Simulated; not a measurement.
## Molecular dynamics, with input and output: BN2H6Cl (part 2 of 4)

The same run, continued: BN2H6Cl; RKS PBE-D4/6-31G*. It belongs to a series of runs on one base structure; here: dynamics from the highest image of the converged band.

Geometry of the input (Å):
```
B  0.1377  0.4926  -0.5150
Cl -0.9039  0.1397  2.8309
N  1.3366  0.1749  -1.1565
H  1.3623  -0.5249  -1.8985
H  2.2355  0.6001  -0.9403
N  -1.1085  -0.1965  -0.9067
H  -1.5281  -0.6419  -0.0788
H  -1.8113  0.4963  -1.1965
H  0.2234  1.3576  0.3595
H  -0.2960  0.7519  1.8383
```

The program's output, continued:
```
md step   103: t =    51.50 fs  T =   419.5 K  F+E_penalty+E_count = -16267.90839559 eV  E_kin = 0.433796 eV  conserved = -16267.47459913 eV  (29 SCF iters, 3 dispersion substeps)
md step   104: t =    52.00 fs  T =   403.4 K  F+E_penalty+E_count = -16267.89176620 eV  E_kin = 0.417178 eV  conserved = -16267.47458848 eV  (29 SCF iters, 3 dispersion substeps)
md step   105: t =    52.50 fs  T =   386.1 K  F+E_penalty+E_count = -16267.87380331 eV  E_kin = 0.399261 eV  conserved = -16267.47454263 eV  (29 SCF iters, 3 dispersion substeps)
md step   106: t =    53.00 fs  T =   368.2 K  F+E_penalty+E_count = -16267.85525490 eV  E_kin = 0.380780 eV  conserved = -16267.47447468 eV  (29 SCF iters, 3 dispersion substeps)
md step   107: t =    53.50 fs  T =   350.8 K  F+E_penalty+E_count = -16267.83720785 eV  E_kin = 0.362802 eV  conserved = -16267.47440607 eV  (29 SCF iters, 3 dispersion substeps)
md step   108: t =    54.00 fs  T =   335.0 K  F+E_penalty+E_count = -16267.82074732 eV  E_kin = 0.346390 eV  conserved = -16267.47435758 eV  (29 SCF iters, 3 dispersion substeps)
md step   109: t =    54.50 fs  T =   321.3 K  F+E_penalty+E_count = -16267.80662383 eV  E_kin = 0.332281 eV  conserved = -16267.47434252 eV  (29 SCF iters, 3 dispersion substeps)
md step   110: t =    55.00 fs  T =   310.1 K  F+E_penalty+E_count = -16267.79503983 eV  E_kin = 0.320677 eV  conserved = -16267.47436256 eV  (29 SCF iters, 3 dispersion substeps)
md step   111: t =    55.50 fs  T =   301.0 K  F+E_penalty+E_count = -16267.78562335 eV  E_kin = 0.311216 eV  conserved = -16267.47440705 eV  (29 SCF iters, 3 dispersion substeps)
md step   112: t =    56.00 fs  T =   293.2 K  F+E_penalty+E_count = -16267.77760028 eV  E_kin = 0.303145 eV  conserved = -16267.47445571 eV  (27 SCF iters, 3 dispersion substeps)
md step   113: t =    56.50 fs  T =   285.9 K  F+E_penalty+E_count = -16267.77011834 eV  E_kin = 0.295633 eV  conserved = -16267.47448526 eV  (29 SCF iters, 3 dispersion substeps)
md step   114: t =    57.00 fs  T =   278.6 K  F+E_penalty+E_count = -16267.76261685 eV  E_kin = 0.288138 eV  conserved = -16267.47447867 eV  (30 SCF iters, 3 dispersion substeps)
md step   115: t =    57.50 fs  T =   271.4 K  F+E_penalty+E_count = -16267.75509603 eV  E_kin = 0.280662 eV  conserved = -16267.47443400 eV  (30 SCF iters, 3 dispersion substeps)
md step   116: t =    58.00 fs  T =   264.8 K  F+E_penalty+E_count = -16267.74814848 eV  E_kin = 0.273780 eV  conserved = -16267.47436845 eV  (30 SCF iters, 3 dispersion substeps)
md step   117: t =    58.50 fs  T =   259.5 K  F+E_penalty+E_count = -16267.74269832 eV  E_kin = 0.268386 eV  conserved = -16267.47431236 eV  (30 SCF iters, 3 dispersion substeps)
md step   118: t =    59.00 fs  T =   256.5 K  F+E_penalty+E_count = -16267.73954166 eV  E_kin = 0.265247 eV  conserved = -16267.47429475 eV  (30 SCF iters, 3 dispersion substeps)
md step   119: t =    59.50 fs  T =   255.9 K  F+E_penalty+E_count = -16267.73891020 eV  E_kin = 0.264583 eV  conserved = -16267.47432731 eV  (30 SCF iters, 3 dispersion substeps)
md step   120: t =    60.00 fs  T =   257.1 K  F+E_penalty+E_count = -16267.74029465 eV  E_kin = 0.265897 eV  conserved = -16267.47439803 eV  (29 SCF iters, 3 dispersion substeps)
md step   121: t =    60.50 fs  T =   259.3 K  F+E_penalty+E_count = -16267.74262682 eV  E_kin = 0.268149 eV  conserved = -16267.47447767 eV  (29 SCF iters, 3 dispersion substeps)
md step   122: t =    61.00 fs  T =   261.3 K  F+E_penalty+E_count = -16267.74472141 eV  E_kin = 0.270186 eV  conserved = -16267.47453514 eV  (29 SCF iters, 3 dispersion substeps)
md step   123: t =    61.50 fs  T =   262.3 K  F+E_penalty+E_count = -16267.74574860 eV  E_kin = 0.271197 eV  conserved = -16267.47455152 eV  (29 SCF iters, 3 dispersion substeps)
md step   124: t =    62.00 fs  T =   262.1 K  F+E_penalty+E_count = -16267.74552317 eV  E_kin = 0.270997 eV  conserved = -16267.47452614 eV  (30 SCF iters, 3 dispersion substeps)
md step   125: t =    62.50 fs  T =   261.1 K  F+E_penalty+E_count = -16267.74451310 eV  E_kin = 0.270039 eV  conserved = -16267.47447398 eV  (29 SCF iters, 3 dispersion substeps)
md step   126: t =    63.00 fs  T =   260.3 K  F+E_penalty+E_count = -16267.74360268 eV  E_kin = 0.269185 eV  conserved = -16267.47441811 eV  (29 SCF iters, 3 dispersion substeps)
md step   127: t =    63.50 fs  T =   260.5 K  F+E_penalty+E_count = -16267.74372715 eV  E_kin = 0.269346 eV  conserved = -16267.47438084 eV  (29 SCF iters, 3 dispersion substeps)
md step   128: t =    64.00 fs  T =   262.2 K  F+E_penalty+E_count = -16267.74551624 eV  E_kin = 0.271139 eV  conserved = -16267.47437716 eV  (29 SCF iters, 3 dispersion substeps)
md step   129: t =    64.50 fs  T =   265.6 K  F+E_penalty+E_count = -16267.74905821 eV  E_kin = 0.274648 eV  conserved = -16267.47441000 eV  (29 SCF iters, 3 dispersion substeps)
md step   130: t =    65.00 fs  T =   270.2 K  F+E_penalty+E_count = -16267.75385463 eV  E_kin = 0.279385 eV  conserved = -16267.47446945 eV  (29 SCF iters, 3 dispersion substeps)
md step   131: t =    65.50 fs  T =   275.1 K  F+E_penalty+E_count = -16267.75897998 eV  E_kin = 0.284445 eV  conserved = -16267.47453546 eV  (28 SCF iters, 3 dispersion substeps)
md step   132: t =    66.00 fs  T =   279.3 K  F+E_penalty+E_count = -16267.76340167 eV  E_kin = 0.288818 eV  conserved = -16267.47458389 eV  (31 SCF iters, 3 dispersion substeps)
md step   133: t =    66.50 fs  T =   282.1 K  F+E_penalty+E_count = -16267.76635744 eV  E_kin = 0.291761 eV  conserved = -16267.47459646 eV  (31 SCF iters, 3 dispersion substeps)
md step   134: t =    67.00 fs  T =   283.4 K  F+E_penalty+E_count = -16267.76764031 eV  E_kin = 0.293071 eV  conserved = -16267.47456942 eV  (31 SCF iters, 3 dispersion substeps)
md step   135: t =    67.50 fs  T =   283.5 K  F+E_penalty+E_count = -16267.76765243 eV  E_kin = 0.293135 eV  conserved = -16267.47451775 eV  (31 SCF iters, 3 dispersion substeps)
md step   136: t =    68.00 fs  T =   283.1 K  F+E_penalty+E_count = -16267.76717137 eV  E_kin = 0.292702 eV  conserved = -16267.47446965 eV  (31 SCF iters, 3 dispersion substeps)
md step   137: t =    68.50 fs  T =   282.8 K  F+E_penalty+E_count = -16267.76691750 eV  E_kin = 0.292465 eV  conserved = -16267.47445216 eV  (30 SCF iters, 3 dispersion substeps)
md step   138: t =    69.00 fs  T =   283.0 K  F+E_penalty+E_count = -16267.76713929 eV  E_kin = 0.292663 eV  conserved = -16267.47447665 eV  (31 SCF iters, 3 dispersion substeps)
md step   139: t =    69.50 fs  T =   283.3 K  F+E_penalty+E_count = -16267.76744127 eV  E_kin = 0.292909 eV  conserved = -16267.47453218 eV  (30 SCF iters, 3 dispersion substeps)
md step   140: t =    70.00 fs  T =   282.7 K  F+E_penalty+E_count = -16267.76695196 eV  E_kin = 0.292360 eV  conserved = -16267.47459172 eV  (31 SCF iters, 3 dispersion substeps)
md step   141: t =    70.50 fs  T =   280.6 K  F+E_penalty+E_count = -16267.76473844 eV  E_kin = 0.290112 eV  conserved = -16267.47462653 eV  (31 SCF iters, 3 dispersion substeps)
md step   142: t =    71.00 fs  T =   276.2 K  F+E_penalty+E_count = -16267.76025143 eV  E_kin = 0.285632 eV  conserved = -16267.47461948 eV  (31 SCF iters, 3 dispersion substeps)
md step   143: t =    71.50 fs  T =   269.8 K  F+E_penalty+E_count = -16267.75359542 eV  E_kin = 0.279024 eV  conserved = -16267.47457128 eV  (31 SCF iters, 3 dispersion substeps)
md step   144: t =    72.00 fs  T =   262.1 K  F+E_penalty+E_count = -16267.74552536 eV  E_kin = 0.271028 eV  conserved = -16267.47449776 eV  (31 SCF iters, 3 dispersion substeps)
md step   145: t =    72.50 fs  T =   254.1 K  F+E_penalty+E_count = -16267.73720198 eV  E_kin = 0.262779 eV  conserved = -16267.47442251 eV  (31 SCF iters, 3 dispersion substeps)
md step   146: t =    73.00 fs  T =   247.0 K  F+E_penalty+E_count = -16267.72982095 eV  E_kin = 0.255453 eV  conserved = -16267.47436800 eV  (31 SCF iters, 3 dispersion substeps)
md step   147: t =    73.50 fs  T =   241.7 K  F+E_penalty+E_count = -16267.72425691 eV  E_kin = 0.249909 eV  conserved = -16267.47434823 eV  (29 SCF iters, 3 dispersion substeps)
md step   148: t =    74.00 fs  T =   238.4 K  F+E_penalty+E_count = -16267.72084042 eV  E_kin = 0.246476 eV  conserved = -16267.47436434 eV  (31 SCF iters, 3 dispersion substeps)
md step   149: t =    74.50 fs  T =   236.9 K  F+E_penalty+E_count = -16267.71933718 eV  E_kin = 0.244933 eV  conserved = -16267.47440435 eV  (30 SCF iters, 3 dispersion substeps)
md step   150: t =    75.00 fs  T =   236.6 K  F+E_penalty+E_count = -16267.71913571 eV  E_kin = 0.244689 eV  conserved = -16267.47444664 eV  (27 SCF iters, 3 dispersion substeps)
md step   151: t =    75.50 fs  T =   237.0 K  F+E_penalty+E_count = -16267.71958612 eV  E_kin = 0.245119 eV  conserved = -16267.47446728 eV  (31 SCF iters, 3 dispersion substeps)
md step   152: t =    76.00 fs  T =   237.8 K  F+E_penalty+E_count = -16267.72037226 eV  E_kin = 0.245922 eV  conserved = -16267.47444978 eV  (31 SCF iters, 3 dispersion substeps)
md step   153: t =    76.50 fs  T =   239.2 K  F+E_penalty+E_count = -16267.72176480 eV  E_kin = 0.247371 eV  conserved = -16267.47439380 eV  (31 SCF iters, 3 dispersion substeps)
md step   154: t =    77.00 fs  T =   242.1 K  F+E_penalty+E_count = -16267.72462192 eV  E_kin = 0.250304 eV  conserved = -16267.47431837 eV  (29 SCF iters, 3 dispersion substeps)
md step   155: t =    77.50 fs  T =   247.4 K  F+E_penalty+E_count = -16267.73009632 eV  E_kin = 0.255841 eV  conserved = -16267.47425517 eV  (29 SCF iters, 3 dispersion substeps)
md step   156: t =    78.00 fs  T =   256.2 K  F+E_penalty+E_count = -16267.73915214 eV  E_kin = 0.264918 eV  conserved = -16267.47423385 eV  (30 SCF iters, 3 dispersion substeps)
md step   157: t =    78.50 fs  T =   268.7 K  F+E_penalty+E_count = -16267.75211464 eV  E_kin = 0.277847 eV  conserved = -16267.47426754 eV  (30 SCF iters, 3 dispersion substeps)
md step   158: t =    79.00 fs  T =   284.4 K  F+E_penalty+E_count = -16267.76847832 eV  E_kin = 0.294133 eV  conserved = -16267.47434557 eV  (30 SCF iters, 3 dispersion substeps)
md step   159: t =    79.50 fs  T =   302.3 K  F+E_penalty+E_count = -16267.78707352 eV  E_kin = 0.312634 eV  conserved = -16267.47443954 eV  (30 SCF iters, 3 dispersion substeps)
md step   160: t =    80.00 fs  T =   321.0 K  F+E_penalty+E_count = -16267.80650084 eV  E_kin = 0.331983 eV  conserved = -16267.47451823 eV  (30 SCF iters, 3 dispersion substeps)
md step   161: t =    80.50 fs  T =   339.5 K  F+E_penalty+E_count = -16267.82561418 eV  E_kin = 0.351053 eV  conserved = -16267.47456068 eV  (29 SCF iters, 3 dispersion substeps)
md step   162: t =    81.00 fs  T =   357.1 K  F+E_penalty+E_count = -16267.84384206 eV  E_kin = 0.369278 eV  conserved = -16267.47456369 eV  (30 SCF iters, 3 dispersion substeps)
md step   163: t =    81.50 fs  T =   374.0 K  F+E_penalty+E_count = -16267.86123762 eV  E_kin = 0.386698 eV  conserved = -16267.47453934 eV  (29 SCF iters, 3 dispersion substeps)
md step   164: t =    82.00 fs  T =   390.5 K  F+E_penalty+E_count = -16267.87828406 eV  E_kin = 0.403776 eV  conserved = -16267.47450798 eV  (30 SCF iters, 3 dispersion substeps)
md step   165: t =    82.50 fs  T =   407.2 K  F+E_penalty+E_count = -16267.89556614 eV  E_kin = 0.421076 eV  conserved = -16267.47448969 eV  (30 SCF iters, 3 dispersion substeps)
md step   166: t =    83.00 fs  T =   424.5 K  F+E_penalty+E_count = -16267.91344267 eV  E_kin = 0.438945 eV  conserved = -16267.47449736 eV  (30 SCF iters, 3 dispersion substeps)
md step   167: t =    83.50 fs  T =   442.2 K  F+E_penalty+E_count = -16267.93183041 eV  E_kin = 0.457297 eV  conserved = -16267.47453331 eV  (30 SCF iters, 3 dispersion substeps)
md step   168: t =    84.00 fs  T =   459.9 K  F+E_penalty+E_count = -16267.95016018 eV  E_kin = 0.475572 eV  conserved = -16267.47458856 eV  (30 SCF iters, 3 dispersion substeps)
md step   169: t =    84.50 fs  T =   476.6 K  F+E_penalty+E_count = -16267.96751511 eV  E_kin = 0.492869 eV  conserved = -16267.47464564 eV  (28 SCF iters, 3 dispersion substeps)
md step   170: t =    85.00 fs  T =   491.5 K  F+E_penalty+E_count = -16267.98290638 eV  E_kin = 0.508222 eV  conserved = -16267.47468459 eV  (30 SCF iters, 3 dispersion substeps)
md step   171: t =    85.50 fs  T =   503.7 K  F+E_penalty+E_count = -16267.99559185 eV  E_kin = 0.520901 eV  conserved = -16267.47469084 eV  (30 SCF iters, 3 dispersion substeps)
md step   172: t =    86.00 fs  T =   513.2 K  F+E_penalty+E_count = -16268.00531199 eV  E_kin = 0.530649 eV  conserved = -16267.47466298 eV  (30 SCF iters, 3 dispersion substeps)
md step   173: t =    86.50 fs  T =   520.0 K  F+E_penalty+E_count = -16268.01232661 eV  E_kin = 0.537711 eV  conserved = -16267.47461553 eV  (30 SCF iters, 3 dispersion substeps)
md step   174: t =    87.00 fs  T =   524.8 K  F+E_penalty+E_count = -16268.01721037 eV  E_kin = 0.542637 eV  conserved = -16267.47457386 eV  (30 SCF iters, 3 dispersion substeps)
md step   175: t =    87.50 fs  T =   527.9 K  F+E_penalty+E_count = -16268.02048646 eV  E_kin = 0.545925 eV  conserved = -16267.47456175 eV  (30 SCF iters, 3 dispersion substeps)
md step   176: t =    88.00 fs  T =   529.6 K  F+E_penalty+E_count = -16268.02228349 eV  E_kin = 0.547695 eV  conserved = -16267.47458820 eV  (30 SCF iters, 3 dispersion substeps)
md step   177: t =    88.50 fs  T =   529.5 K  F+E_penalty+E_count = -16268.02220943 eV  E_kin = 0.547568 eV  conserved = -16267.47464176 eV  (30 SCF iters, 3 dispersion substeps)
md step   178: t =    89.00 fs  T =   526.9 K  F+E_penalty+E_count = -16268.01952471 eV  E_kin = 0.544828 eV  conserved = -16267.47469645 eV  (30 SCF iters, 3 dispersion substeps)
md step   179: t =    89.50 fs  T =   521.0 K  F+E_penalty+E_count = -16268.01352784 eV  E_kin = 0.538803 eV  conserved = -16267.47472500 eV  (30 SCF iters, 3 dispersion substeps)
md step   180: t =    90.00 fs  T =   511.8 K  F+E_penalty+E_count = -16268.00395588 eV  E_kin = 0.529244 eV  conserved = -16267.47471159 eV  (29 SCF iters, 3 dispersion substeps)
md step   181: t =    90.50 fs  T =   499.5 K  F+E_penalty+E_count = -16267.99120881 eV  E_kin = 0.516551 eV  conserved = -16267.47465780 eV  (29 SCF iters, 3 dispersion substeps)
md step   182: t =    91.00 fs  T =   485.2 K  F+E_penalty+E_count = -16267.97630846 eV  E_kin = 0.501729 eV  conserved = -16267.47457991 eV  (29 SCF iters, 3 dispersion substeps)
md step   183: t =    91.50 fs  T =   470.1 K  F+E_penalty+E_count = -16267.96062775 eV  E_kin = 0.486126 eV  conserved = -16267.47450159 eV  (29 SCF iters, 3 dispersion substeps)
md step   184: t =    92.00 fs  T =   455.5 K  F+E_penalty+E_count = -16267.94550500 eV  E_kin = 0.471060 eV  conserved = -16267.47444538 eV  (30 SCF iters, 3 dispersion substeps)
md step   185: t =    92.50 fs  T =   442.4 K  F+E_penalty+E_count = -16267.93187840 eV  E_kin = 0.457453 eV  conserved = -16267.47442575 eV  (29 SCF iters, 3 dispersion substeps)
md step   186: t =    93.00 fs  T =   430.9 K  F+E_penalty+E_count = -16267.92005094 eV  E_kin = 0.445606 eV  conserved = -16267.47444516 eV  (30 SCF iters, 3 dispersion substeps)
md step   187: t =    93.50 fs  T =   420.8 K  F+E_penalty+E_count = -16267.90965062 eV  E_kin = 0.435157 eV  conserved = -16267.47449334 eV  (29 SCF iters, 3 dispersion substeps)
md step   188: t =    94.00 fs  T =   411.2 K  F+E_penalty+E_count = -16267.89979893 eV  E_kin = 0.425249 eV  conserved = -16267.47454965 eV  (28 SCF iters, 3 dispersion substeps)
md step   189: t =    94.50 fs  T =   401.2 K  F+E_penalty+E_count = -16267.88944667 eV  E_kin = 0.414858 eV  conserved = -16267.47458912 eV  (29 SCF iters, 3 dispersion substeps)
md step   190: t =    95.00 fs  T =   389.9 K  F+E_penalty+E_count = -16267.87778045 eV  E_kin = 0.403189 eV  conserved = -16267.47459098 eV  (29 SCF iters, 3 dispersion substeps)
md step   191: t =    95.50 fs  T =   377.2 K  F+E_penalty+E_count = -16267.86456154 eV  E_kin = 0.390013 eV  conserved = -16267.47454805 eV  (29 SCF iters, 3 dispersion substeps)
md step   192: t =    96.00 fs  T =   363.4 K  F+E_penalty+E_count = -16267.85025409 eV  E_kin = 0.375782 eV  conserved = -16267.47447171 eV  (29 SCF iters, 3 dispersion substeps)
md step   193: t =    96.50 fs  T =   349.6 K  F+E_penalty+E_count = -16267.83586623 eV  E_kin = 0.361477 eV  conserved = -16267.47438892 eV  (29 SCF iters, 3 dispersion substeps)
md step   194: t =    97.00 fs  T =   336.7 K  F+E_penalty+E_count = -16267.82255288 eV  E_kin = 0.348223 eV  conserved = -16267.47433009 eV  (29 SCF iters, 3 dispersion substeps)
md step   195: t =    97.50 fs  T =   325.7 K  F+E_penalty+E_count = -16267.81116169 eV  E_kin = 0.336848 eV  conserved = -16267.47431415 eV  (29 SCF iters, 3 dispersion substeps)
md step   196: t =    98.00 fs  T =   316.8 K  F+E_penalty+E_count = -16267.80194606 eV  E_kin = 0.327607 eV  conserved = -16267.47433942 eV  (29 SCF iters, 3 dispersion substeps)
md step   197: t =    98.50 fs  T =   309.6 K  F+E_penalty+E_count = -16267.79458183 eV  E_kin = 0.320196 eV  conserved = -16267.47438611 eV  (29 SCF iters, 3 dispersion substeps)
md step   198: t =    99.00 fs  T =   303.7 K  F+E_penalty+E_count = -16267.78845333 eV  E_kin = 0.314025 eV  conserved = -16267.47442827 eV  (29 SCF iters, 3 dispersion substeps)
md step   199: t =    99.50 fs  T =   298.4 K  F+E_penalty+E_count = -16267.78303432 eV  E_kin = 0.308587 eV  conserved = -16267.47444702 eV  (29 SCF iters, 3 dispersion substeps)
these checks for a lower state are left out or cut short: starts, cluster_reference, orbital_swaps, neighbouring_geometries, increment
1004 factors; their error is unknown
mean field -16267.64464185 eV, -597.8249139826 hartree, gradient 8.9e-6 eV, S^2 0.000000; 0 other end points of the search recorded, 0 dependent functions left out
the calculation of the forces begins
reference -16267.64467070 eV, -597.8249150428 hartree; 21, 21 occupied and 55, 55 virtual orbitals, 1004 factors
1004 factors; their error is unknown
mean field evaluation 1632: about -16267.6446 eV, gradient 1.9e-3 eV
mean field -16267.64464185 eV, -597.8249139826 hartree, gradient 1.3e-5 eV, S^2 0.000000; 1 other end points of the search recorded, 0 dependent functions left out
the calculation of the forces begins
reference -16267.64467070 eV, -597.8249150428 hartree; 21, 21 occupied and 55, 55 virtual orbitals, 1004 factors
md step   200: t =   100.00 fs  T =   293.7 K  F+E_penalty+E_count = -16267.77816526 eV  E_kin = 0.303727 eV  conserved = -16267.47443791 eV  (27 SCF iters, 3 dispersion substeps)
```

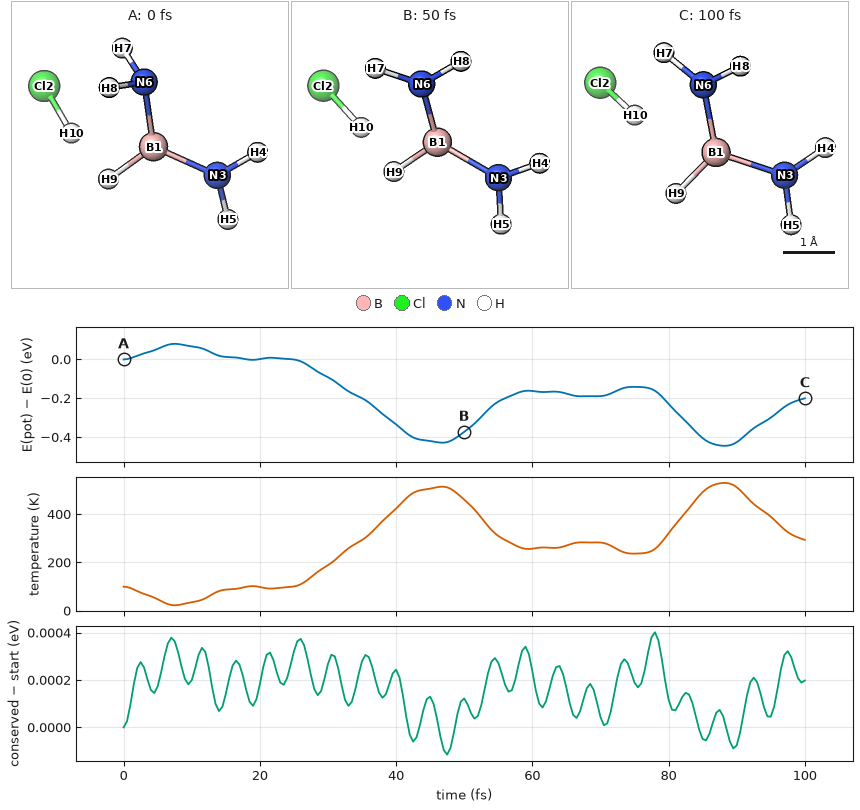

Frames of the molecular dynamics (ball-and-stick, seen at a tilt) above the curves, on which the letters mark them. The trajectory kept here has 201 frames over 100 fs. The temperature starts at 100 K, ranges from 23 to 530 K and averages 343 K over the second half. The potential energy ends 0.200 eV below its first value. The conserved quantity stays within 0.00052 eV. After an unweighted best fit of the last frame on the first, the root-mean-square displacement is 0.53 Å, and H8 has moved furthest (1.04 Å).

Time and hardware: the PBE-D4/6-31G* dynamics run behind this (10 atoms in its input) took 7.3 min (wall time) on one thread of Arm Neoverse V1, with a peak memory of 0.11 GiB. Command: `dft run input.yaml --threads 1 --pin off --max-ram 2048MiB --backend cpu --events-out ev --progress --plain --runs-dir out`. The host was shared with other jobs. The program was a development build.
